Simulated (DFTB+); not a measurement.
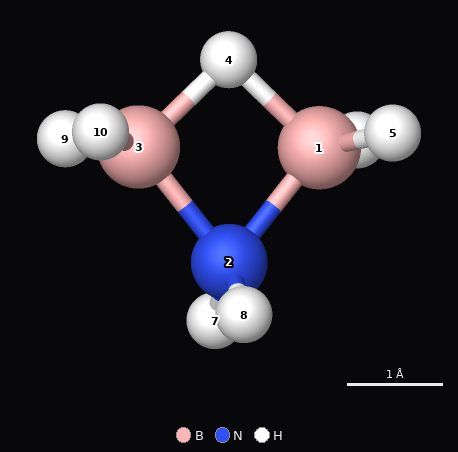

The starting structure (ball-and-stick view, seen at a tilt; atoms are numbered from 1 in the order of the input). Bond lengths as drawn: B–H 1.18 to 1.34 Å, B–N 1.55 Å and H–N 1.01 Å.

**Run report: B₂NH₇, geometry relaxation**

System: B₂NH₇.
Method: GFN2-xTB, R-SCC, dispersion built in (DFTB+ 25.1).

The geometry comes from this level: GFN2-xTB.

Input file (dftb_in.hsd)
```
Geometry = xyzFormat {
  <<< "input.xyz"
}
Driver = GeometryOptimisation {
  Optimiser = Rational {}
  MaxSteps = 200
  Convergence {
    GradElem = 0.003
  }
  AppendGeometries = Yes
}
Hamiltonian = xTB {
  Method = "GFN2-xTB"
  SCCTolerance = 1e-08
  Filling = Fermi {
    Temperature [Kelvin] = 300
  }
}
Analysis {
  PrintForces = Yes
}
Options {
  WriteResultsTag = Yes
}
ParserOptions {
  ParserVersion = 14
}
```

File input.xyz
```
10

B      0.610040     0.718790    -0.405110
N     -0.689730     0.383640     0.370470
B     -0.073060    -1.016690     0.116980
H      0.997740    -0.555620    -0.537630
H      0.411470     1.135930    -1.489330
H      1.420560     1.261220     0.256260
H     -0.739630     0.691800     1.330740
H     -1.562120     0.586200    -0.095940
H      0.317500    -1.537810     1.099080
H     -0.692760    -1.667450    -0.645510
```

Launch command:
```bash
dftb+ > run.log
```

Log
```
|  DFTB+ development version (commit: a23bfb2)

Reading input file 'dftb_in.hsd'
Parser version: 14

--------------------------------------------------------------------------------

Processed input in HSD format written to 'dftb_pin.hsd'

Starting initialization...
--------------------------------------------------------------------------------
OpenMP threads:              1
Chosen random seed:          328652473
Current stacksize:           unlimited
Mode:                        Geometry optimisation relaxation
Self consistent charges:     Yes
SCC-tolerance:                 0.100000E-07
Max. scc iterations:                    100
Shell resolved Hubbard:      Yes
Spin polarisation:           No
Nr. of up electrons:             9.000000
Nr. of down electrons:           9.000000
Periodic boundaries:         No
Electronic solver:           Relatively robust
Mixer:                       Broyden mixer
Mixing parameter:                  0.200000
Nr. of chrg. vec. in memory:            100
Max. SCC-cycles:                        100
Max. nr. of geometry steps:             200
tblite library version:      0.3.0
-> parametrization:          GFN2-xTB
-> repulsion:                Yes
-> dispersion:               Yes
-> halogen bonding:          No
-> electrostatics:           Yes
   -> isotropic:             Yes
   -> anisotropic:           Yes
   -> third-order:           Yes
Electronic temperature:              0.950045E-03 H      0.258520E-01 eV
Initial charges:             Set automatically (system chrg:   0.000E+00)
Included shells:             B:  s, p
                             N:  s, p
                             H:  s
Extra options:
                             Mulliken analysis
                             Force calculation
Force type                   original

--------------------------------------------------------------------------------

***  Geometry step: 0

 iSCC Total electronic   Diff electronic      SCC error
    1   -0.90343052E+01    0.00000000E+00    0.14187214E+01
    2   -0.90580113E+01   -0.90343052E+01    0.11037371E+01
    3   -0.90086965E+01   -0.23706149E-01    0.35261129E+00
    4   -0.90453254E+01    0.49314797E-01    0.29000133E+00
    5   -0.90654298E+01   -0.36628905E-01    0.19983858E+00
    6   -0.90842368E+01   -0.20104400E-01    0.19258931E-01
    7   -0.90845494E+01   -0.18806916E-01    0.68860377E-02
    8   -0.90844042E+01   -0.31260188E-03    0.13312391E-01
    9   -0.90846250E+01    0.14519943E-03    0.36303886E-02
   10   -0.90846824E+01   -0.22085279E-03    0.20449954E-02
   11   -0.90847138E+01   -0.57366426E-04    0.41401854E-03
   12   -0.90847205E+01   -0.31463252E-04    0.10226404E-03
   13   -0.90847209E+01   -0.66567308E-05    0.25950192E-04
   14   -0.90847204E+01   -0.45098412E-06    0.10112223E-04
   15   -0.90847204E+01    0.58151402E-06    0.10533090E-04
   16   -0.90847205E+01   -0.75412233E-07    0.28645618E-05
   17   -0.90847205E+01   -0.45177680E-07    0.43539186E-06
   18   -0.90847205E+01   -0.14306439E-07    0.54195481E-07
   19   -0.90847205E+01   -0.64128223E-08    0.12278906E-07
   20   -0.90847205E+01   -0.86913232E-09    0.68608319E-09

Total Energy:                       -8.9880335512 H         -244.5768 eV
Extrapolated to 0K:                 -8.9880335512 H         -244.5768 eV
Total Mermin free energy:           -8.9880335512 H         -244.5768 eV
Force related energy:               -8.9880335512 H         -244.5768 eV

total energy  -8.9880336E+00 H       energy change -8.9880336E+00 H
gradient norm  2.4741197E-04 H/a0    max. gradient  1.0837109E-04 H/a0
step length    0.0000000E+00 a0      max. step      0.0000000E+00 a0

Geometry converged

--------------------------------------------------------------------------------
--------------------------------------------------------------------------------
SCC                                    +       0.01 ( 81.2%)       0.04 ( 92.5%)
--------------------------------------------------------------------------------
Missing                                +       0.00 ( 18.8%)       0.00 (  7.5%)
Total                                  =       0.02 (100.0%)       0.04 (100.0%)
--------------------------------------------------------------------------------
```

File detailed.out
```
Fermi distribution function

Geometry optimization step: 0

********************************************************************************
 iSCC Total electronic   Diff electronic      SCC error
   20   -0.90847205E+01   -0.86913232E-09    0.68608319E-09
********************************************************************************

 Total charge:    -0.00000000

 Atomic gross charges (e)
 Atom           Charge
    1       0.18347613
    2      -0.23495806
    3       0.18321739
    4       0.00454906
    5      -0.11948558
    6      -0.11941068
    7       0.17082821
    8       0.17084985
    9      -0.11949910
   10      -0.11956721

Nr. of electrons (up):     18.00000000
Atom populations (up)
 Atom       Population
    1       2.81652387
    2       5.23495806
    3       2.81678261
    4       0.99545094
    5       1.11948558
    6       1.11941068
    7       0.82917179
    8       0.82915015
    9       1.11949910
   10       1.11956721

l-shell populations (up)
 Atom Sh.   l       Population
    1   1   0       0.83278734
    1   2   1       1.98373653
    2   1   0       1.27012059
    2   2   1       3.96483746
    3   1   0       0.83262690
    3   2   1       1.98415571
    4   1   0       0.99545094
    5   1   0       1.11948558
    6   1   0       1.11941068
    7   1   0       0.82917179
    8   1   0       0.82915015
    9   1   0       1.11949910
   10   1   0       1.11956721

Orbital populations (up)
 Atom Sh.   l   m       Population  Label
    1   1   0   0       0.83278734  s
    1   2   1  -1       0.56861068  p_y
    1   2   1   0       0.77091179  p_z
    1   2   1   1       0.64421406  p_x
    2   1   0   0       1.27012059  s
    2   2   1  -1       1.47484932  p_y
    2   2   1   0       1.22351674  p_z
    2   2   1   1       1.26647141  p_x
    3   1   0   0       0.83262690  s
    3   2   1  -1       0.58221247  p_y
    3   2   1   0       0.76690338  p_z
    3   2   1   1       0.63503986  p_x
    4   1   0   0       0.99545094  s
    5   1   0   0       1.11948558  s
    6   1   0   0       1.11941068  s
    7   1   0   0       0.82917179  s
    8   1   0   0       0.82915015  s
    9   1   0   0       1.11949910  s
   10   1   0   0       1.11956721  s

Fermi level:                        -0.2448909038 H           -6.6638 eV
Band energy:                        -8.5702127894 H         -233.2074 eV
TS:                                  0.0000000000 H            0.0000 eV
Band free energy (E-TS):            -8.5702127894 H         -233.2074 eV
Extrapolated E(0K):                 -8.5702127894 H         -233.2074 eV
Input / Output electrons (q):     18.0000000000     18.0000000000

Energy H0:                          -9.1514266167 H         -249.0230 eV
Energy SCC:                          0.0667061071 H            1.8152 eV
Total Electronic energy:            -9.0847205095 H         -247.2078 eV
Repulsive energy:                    0.1009259015 H            2.7463 eV
Total energy:                       -8.9880335512 H         -244.5768 eV
Extrapolated to 0:                  -8.9880335512 H         -244.5768 eV
Total Mermin free energy:           -8.9880335512 H         -244.5768 eV
Force related energy:               -8.9880335512 H         -244.5768 eV

Non-constrained calculation

SCC converged

Full geometry written in geo_end.{xyz|gen}

Total Forces
    1      0.000024621530     -0.000050093088     -0.000041888621
    2     -0.000057355918     -0.000108371094     -0.000077026596
    3     -0.000019133444      0.000071259476     -0.000001935326
    4      0.000072878148      0.000041428047     -0.000030668477
    5     -0.000015460262     -0.000013415620     -0.000012639290
    6      0.000042401442      0.000047002351      0.000048799001
    7      0.000015245508      0.000014561804      0.000032595670
    8     -0.000036438954      0.000045909290      0.000028431732
    9      0.000013922395     -0.000045877515      0.000070791555
   10     -0.000040680445     -0.000002403653     -0.000016459648

Maximal derivative component:        0.108371E-03 au

Dipole moment:   -0.85724298    0.47636959    0.45862998 au
Dipole moment:   -2.17889450    1.21081081    1.16572122 Debye

Geometry converged
```

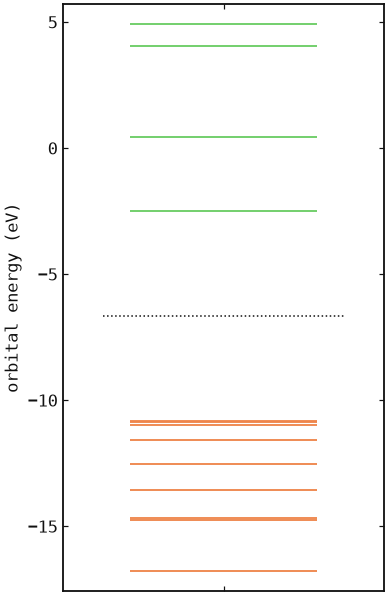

Orbital energies near the frontier; the dotted line parts filled from empty levels, and levels within 0.02 eV of each other stand side by side. Highest filled −10.81 eV, lowest empty −2.52 eV, 8.29 eV apart.

Results in brief

- outcome: converged
- Mermin free energy: −8.988034 hartree
- basis functions: 19
- largest force: 0.007 eV/Å
- HOMO: −10.81 eV
- LUMO: −2.52 eV
- dipole moment: 2.75 D
- hardware: 1 thread of Intel Xeon (Sapphire Rapids), 192 GiB of memory available, shared host
- peak memory: 0.071 GiB

Settings noted for this run: gtol. These settings are looser than, or depart from, a standard set-up, so the numbers are not reference values for this system.

Cost: the DFTB+ run behind this (10 atoms in its input) took 0.08 s of wall time on one thread of Intel Xeon Platinum 8488C (Sapphire Rapids). The machine was shared with other jobs, which can slow a run.
